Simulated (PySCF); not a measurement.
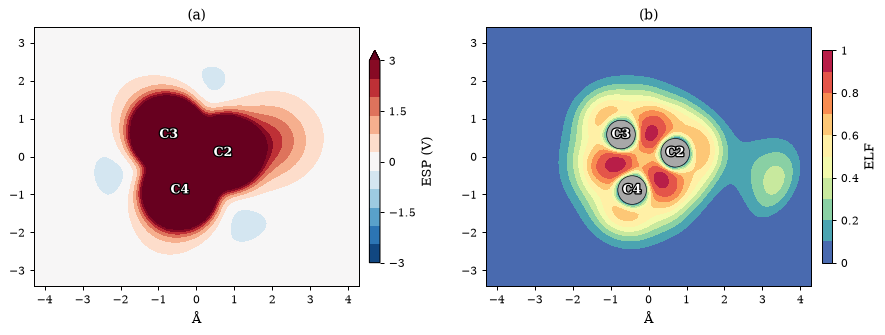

The picture shows: C$_{3}$H$_{7}$Si (doublet). (a) molecular electrostatic potential; (b) ELF on the plane of atoms C2, C4 and C3. Grey discs cover the atomic cores in the ELF map.

Geometry: GFN2-xTB.

Method: UKS B3LYP, pcH-1 on C H Si, non-relativistic, mean-field spin-orbit, GIAO in PySCF.

The calculation's input:

```
{"job": {"kind": "epr", "basis": "pcH-1"}, "charge": 0, "multiplicity": 2}
Si     1.838750     0.415018     0.134983
C      0.018928     0.301401     0.576137
C     -1.008910     0.212749    -0.524109
C     -0.736862    -0.974497     0.337549
H      2.200449    -0.454137    -0.978309
H      2.295572     1.789288    -0.029177
H     -0.294437     0.866594     1.447530
H     -1.944603     0.737939    -0.396421
H     -0.666550     0.190031    -1.548438
H     -0.208401    -1.809435    -0.100120
H     -1.488511    -1.272281     1.054410
```

Run with:

```sh
OMP_NUM_THREADS=1 python probes_run.py task.json out
```

What do the fields say about this system?

- Atoms in the plane: C.
- C–C (1.49 Å): the ELF peaks at about 0.90 between the atoms, as expected for a covalent bond.
- Outside the dense part of the molecule the potential is most negative (−0.4 V) near C3.

Time and hardware: the PySCF run behind this (11 atoms in its input) needed 23 s of wall time on one thread of Arm Neoverse V1, with a peak memory of 0.56 GiB. The host was shared with other jobs.
